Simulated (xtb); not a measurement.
# Energy and gradient calculation of CH6AlBO

CH6AlBO, computed with GFN1-xTB (xtb 6.7.1).

The geometry was optimised with GFN2-xTB.

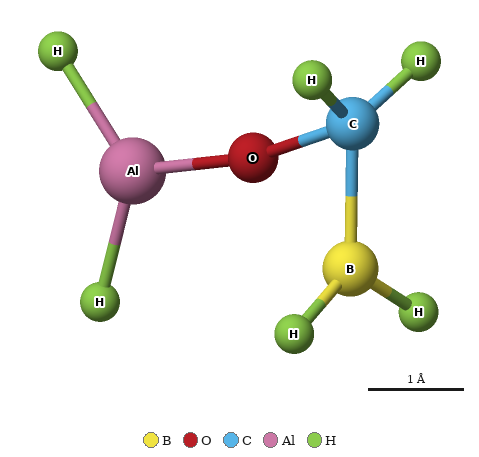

Fig. 1: The structure as given in the input (ball-and-stick view, seen at a tilt). Sticks mark near contacts.

## The input (struc.xyz)
```
10

B     -0.70486     1.12504    -0.18456
O      0.12244    -0.32710     0.11345
C     -1.07696     0.02780     0.83752
Al     1.50619    -0.96165    -0.55258
H     -1.20990     1.11173    -1.24345
H     -0.07104     2.04561     0.17188
H     -1.86046    -0.70162     0.65329
H     -0.86575     0.11798     1.89928
H      2.19644    -0.20110    -1.68514
H      2.04701    -2.28789    -0.00667
```

Run on 1 thread of Intel Xeon (Granite Rapids), 176 GiB of memory available, shared host.

Command:
```bash
xtb struc.xyz --json --gfn 1 --grad | tee run.log
```

## Log
```
* xtb version 6.7.1
   ID    Z sym.   atoms
    1    5 B      1
    2    8 O      2
    3    6 C      3
    4   13 Al     4
    5    1 H      5-10

           -------------------------------------------------
          |                Calculation Setup                |
           -------------------------------------------------

          program call               : xtb struc.xyz --json --gfn 1 --grad
          coordinate file            : struc.xyz
          omp threads                :                     1

           -------------------------------------------------
          |                 G F N 1 - x T B                 |
           -------------------------------------------------

      * Hamiltonian:
        H0-scaling (s, p, d)           1.850000    2.250000    2.000000
        zeta-weighting                 0.000000
      * Dispersion:
        s8                             2.400000
        a1                             0.630000
        a2                             5.000000
        s9                             0.000000
      * Repulsion:
        kExp                           1.500000
        rExp                           1.000000
      * Coulomb:
        alpha                          2.000000
        third order                    atomic
        anisotropic                    false
      * Halogen bond correction:
        rad-scale                      1.300000
        damping                        0.440000

          ...................................................
          :                      SETUP                      :
          :.................................................:
          :  # basis functions                  34          :
          :  # atomic orbitals                  33          :
          :  # shells                           21          :
          :  # electrons                        22          :
          :  # halogen bonds                     0          :
          :  max. iterations                   250          :
          :  Hamiltonian                  GFN1-xTB          :
          :  restarted?                      false          :
          :  GBSA solvation                  false          :
          :  PC potential                    false          :
          :  electronic temp.          300.0000000     K    :
          :  accuracy                    1.0000000          :
          :  -> integral cutoff          0.2500000E+02      :
          :  -> integral neglect         0.1000000E-07      :
          :  -> SCF convergence          0.1000000E-05 Eh   :
          :  -> wf. convergence          0.2000000E-04 e    :
          :  Broyden damping             0.4000000          :
          :  net charge                          0          :
          :  unpaired electrons                  0          :
          ...................................................

 iter      E             dE          RMSdq      gap      omega  full diag
   1    -12.8232794 -0.128233E+02  0.744E+00    4.94       0.0  T
   2    -12.8514405 -0.281610E-01  0.434E+00    5.47       1.0  T
   3    -12.8531351 -0.169468E-02  0.883E-01    5.72       1.0  T
   4    -12.8544504 -0.131528E-02  0.195E-01    5.63       1.0  T
   5    -12.8545157 -0.652708E-04  0.212E-02    5.60       1.5  T
   6    -12.8545172 -0.155284E-05  0.478E-03    5.60       6.6  T
   7    -12.8545173 -0.839338E-07  0.189E-04    5.60     167.7  T
   8    -12.8545173 -0.203347E-09  0.393E-05    5.60     805.0  T

   *** convergence criteria satisfied after 8 iterations ***

         #    Occupation            Energy/Eh            Energy/eV
      -------------------------------------------------------------
         1        2.0000           -0.7822714             -21.2867
       ...           ...                  ...                  ...
         5        2.0000           -0.5594520             -15.2235
         6        2.0000           -0.5148229             -14.0090
         7        2.0000           -0.4969796             -13.5235
         8        2.0000           -0.4690322             -12.7630
         9        2.0000           -0.4543669             -12.3640
        10        2.0000           -0.4290236             -11.6743
        11        2.0000           -0.4200503             -11.4302 (HOMO)
        12                         -0.2140719              -5.8252 (LUMO)
        13                         -0.1215476              -3.3075
        14                         -0.1189609              -3.2371
        15                         -0.1121554              -3.0519
        16                         -0.0890530              -2.4233
       ...                                ...                  ...
        33                          1.1512875              31.3281
      -------------------------------------------------------------
                  HL-Gap            0.2059784 Eh            5.6050 eV
             Fermi-level           -0.3170611 Eh           -8.6277 eV

 SCC (total)                   0 d,  0 h,  0 min,  0.005 sec
 SCC setup                      ...        0 min,  0.000 sec (  1.102%)
 Dispersion                     ...        0 min,  0.000 sec (  0.528%)
 classical contributions        ...        0 min,  0.000 sec (  0.236%)
 integral evaluation            ...        0 min,  0.001 sec ( 25.524%)
 iterations                     ...        0 min,  0.001 sec ( 23.317%)
 molecular gradient             ...        0 min,  0.002 sec ( 47.589%)
 printout                       ...        0 min,  0.000 sec (  1.583%)

         :::::::::::::::::::::::::::::::::::::::::::::::::::::
         ::                     SUMMARY                     ::
         :::::::::::::::::::::::::::::::::::::::::::::::::::::
         :: total energy             -12.746118788980 Eh    ::
         :: gradient norm              0.039451235846 Eh/a0 ::
         :: HOMO-LUMO gap              5.604958795176 eV    ::
         ::.................................................::
         :: SCC energy               -12.854517332632 Eh    ::
         :: -> electrostatic           0.035036972617 Eh    ::
         :: repulsion energy           0.110967551634 Eh    ::
         :: dispersion energy         -0.002569007982 Eh    ::
         :: halogen bond corr.         0.000000000000 Eh    ::
         :: add. restraining           0.000000000000 Eh    ::
         :: total charge              -0.000000000000 e     ::
         :::::::::::::::::::::::::::::::::::::::::::::::::::::

           -------------------------------------------------
          |                Property Printout                |
           -------------------------------------------------

    * Orbital Energies and Occupations

         #    Occupation            Energy/Eh            Energy/eV
      -------------------------------------------------------------
         1        2.0000           -0.7822714             -21.2867
         2        2.0000           -0.6471984             -17.6112
         3        2.0000           -0.5983015             -16.2806
         4        2.0000           -0.5748148             -15.6415
         5        2.0000           -0.5594520             -15.2235
         6        2.0000           -0.5148229             -14.0090
         7        2.0000           -0.4969796             -13.5235
         8        2.0000           -0.4690322             -12.7630
         9        2.0000           -0.4543669             -12.3640
        10        2.0000           -0.4290236             -11.6743
        11        2.0000           -0.4200503             -11.4302 (HOMO)
        12                         -0.2140719              -5.8252 (LUMO)
        13                         -0.1215476              -3.3075
        14                         -0.1189609              -3.2371
        15                         -0.1121554              -3.0519
        16                         -0.0890530              -2.4233
        17                         -0.0790888              -2.1521
        18                         -0.0684833              -1.8635
        19                         -0.0593601              -1.6153
        20                         -0.0485007              -1.3198
        21                         -0.0449154              -1.2222
        22                         -0.0086953              -0.2366
       ...                                ...                  ...
        33                          1.1512875              31.3281
      -------------------------------------------------------------
                  HL-Gap            0.2059784 Eh            5.6050 eV
             Fermi-level           -0.3170611 Eh           -8.6277 eV

  Mulliken/CM5 charges         n(s)   n(p)   n(d)
     1B     0.19121 -0.11297   0.903  1.905  0.000
     2O    -0.42830 -0.48279   1.643  4.785  0.000
     3C     0.09796  0.08474   1.020  2.882  0.000
     4Al    0.50116  0.34456   1.153  1.089  0.258
     5H    -0.09641  0.01640   1.096  0.000  0.000
     6H    -0.09652  0.01637   1.097  0.000  0.000
     7H     0.01637  0.08154   0.984  0.000  0.000
     8H     0.01625  0.08139   0.984  0.000  0.000
     9H    -0.09661 -0.00981   1.097  0.000  0.000
    10H    -0.10512 -0.01941   1.105  0.000  0.000

Wiberg/Mayer (AO) data.
largest (>0.10) Wiberg bond orders for each atom

 ---------------------------------------------------------------------------
     #   Z sym  total        # sym  WBO       # sym  WBO       # sym  WBO
 ---------------------------------------------------------------------------
     1   5 B    3.403 --     3 C    0.959     5 H    0.931     6 H    0.931
                             2 O    0.483
     2   8 O    2.359 --     4 Al   1.003     3 C    0.830     1 B    0.483
     3   6 C    3.794 --     8 H    0.976     7 H    0.976     1 B    0.959
                             2 O    0.830
     4  13 Al   2.986 --     2 O    1.003     9 H    0.892    10 H    0.886
     5   1 H    0.992 --     1 B    0.931
     6   1 H    0.992 --     1 B    0.931
     7   1 H    1.010 --     3 C    0.976
     8   1 H    1.010 --     3 C    0.976
     9   1 H    0.993 --     4 Al   0.892
    10   1 H    0.992 --     4 Al   0.886
 ---------------------------------------------------------------------------

Topologies differ in total number of bonds
Writing topology from bond orders to xtbtopo.mol

 dipole moment from electron density (au)
     X       Y       Z
   0.4186  -0.8545   0.2308  total (Debye):    2.489

           -------------------------------------------------
          | TOTAL ENERGY              -12.746118788980 Eh   |
          | GRADIENT NORM               0.039451235846 Eh/α |
          | HOMO-LUMO GAP               5.604958795176 eV   |
           -------------------------------------------------

------------------------------------------------------------------------
------------------------------------------------------------------------
 total:
 *  cpu-time:     0 d,  0 h,  0 min,  0.010 sec
 * ratio c/w:     1.000 speedup
 SCF:
 *  cpu-time:     0 d,  0 h,  0 min,  0.005 sec
 * ratio c/w:     1.000 speedup
```

## Standard error
```
normal termination of xtb
```

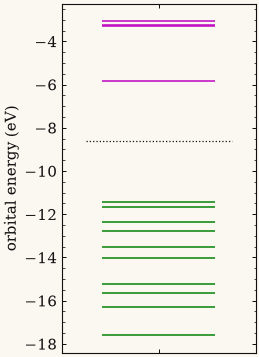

Fig. 2: Orbital energies near the frontier; the dotted line parts filled from empty levels, and levels within 0.02 eV of each other stand side by side. Highest filled −11.43 eV, lowest empty −5.83 eV, 5.60 eV apart.

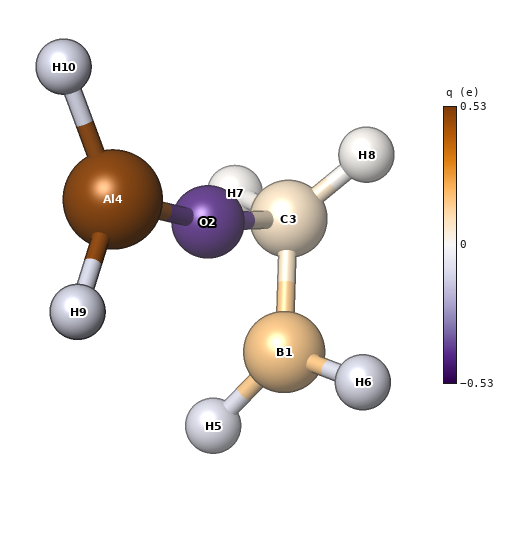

Fig. 3: Mulliken charges, as the colour of each atom (ball-and-stick view, seen at a tilt; atoms are numbered from 1 in the order of the input). By element: B +0.19, O −0.43, C +0.10, Al +0.50 and H −0.11 to +0.02 e.

## Summary

| quantity | value |
| --- | --- |
| outcome | converged |
| electrons treated | 22 |
| total energy | −12.746119 hartree |
| dispersion energy | −0.002569 hartree |
| basis functions | 34 |
| largest force | 1.542 eV/Å |
| HOMO | −11.43 eV |
| LUMO | −5.83 eV |
| dipole moment | 2.49 D |
| peak memory | 0.067 GiB |
